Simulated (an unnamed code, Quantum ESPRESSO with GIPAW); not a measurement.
# From a model of amorphous Si₁₃Ge₃O₃₂ to its ²⁹Si spectrum

The model of amorphous germanium-doped silica has 48 atoms (Si₁₃Ge₃O₃₂). It was melted and quenched by classical molecular dynamics and then relaxed with PBE. GIPAW shieldings (PBE, Quantum ESPRESSO) of its 13 Si atoms became shifts by a line fitted to 11 measured values of crystals (zero: tetramethylsilane), with a scatter of 1.4 ppm. The spectrum is drawn for fast spinning at 9.4 T, each atom's line broadened by 4 ppm.

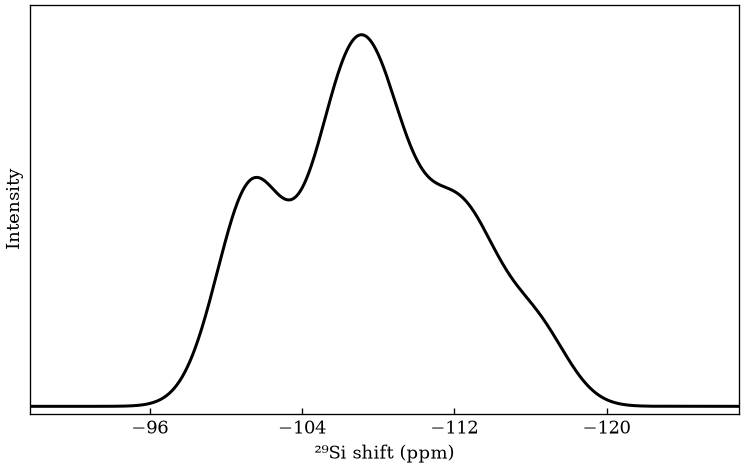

The isotropic shifts run from −100.5 to −116.2 ppm. No two atoms of a glass have quite the same surroundings, which spreads their shifts into a band. Its humps here come from there being just 13 atoms.

Unless a measurement is named, the values are calculated.

Wall times in the study that this comes from, which may hold more runs than are used here (PBE, Si13Ge3O32, 48 atoms), on shared hosts:

| program | run | k-mesh | cutoff | hardware | wall time |
| --- | --- | --- | --- | --- | --- |
| unnamed code | cell relaxation | 2×2×2 | 420 eV | 4 threads of Arm Neoverse V1 | 6.3 min |
| unnamed code | SCF and fields at the nuclei | 2×2×2 | 420 eV | 4 threads of Arm Neoverse V1 | 51 s |

Each time is that of one step. Some steps read the files of earlier runs, which need not all be listed here.

[This study's Quantum ESPRESSO runs used a patched development version (8.0dev).]
